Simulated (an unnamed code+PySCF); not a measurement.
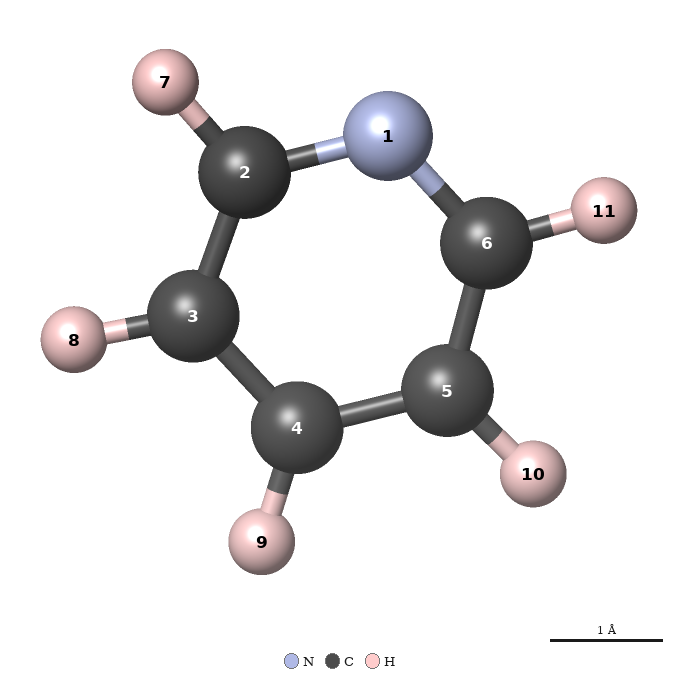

(Drawn from a calculation with the unnamed code+PySCF.)

Atoms carry their numbers in the input. Geometry: a fixed input geometry, not necessarily a minimum.

List the bonds and their lengths.

```
  bond  length (Å)     order
 N1–C2       1.331  aromatic
 N1–C6       1.331  aromatic
 C2–C3       1.395  aromatic
 C2–H7       1.097    single
 C3–C4       1.393  aromatic
 C3–H8       1.092    single
 C4–C5       1.393  aromatic
 C4–H9       1.093    single
 C5–C6       1.395  aromatic
C5–H10       1.092    single
C6–H11       1.097    single
```
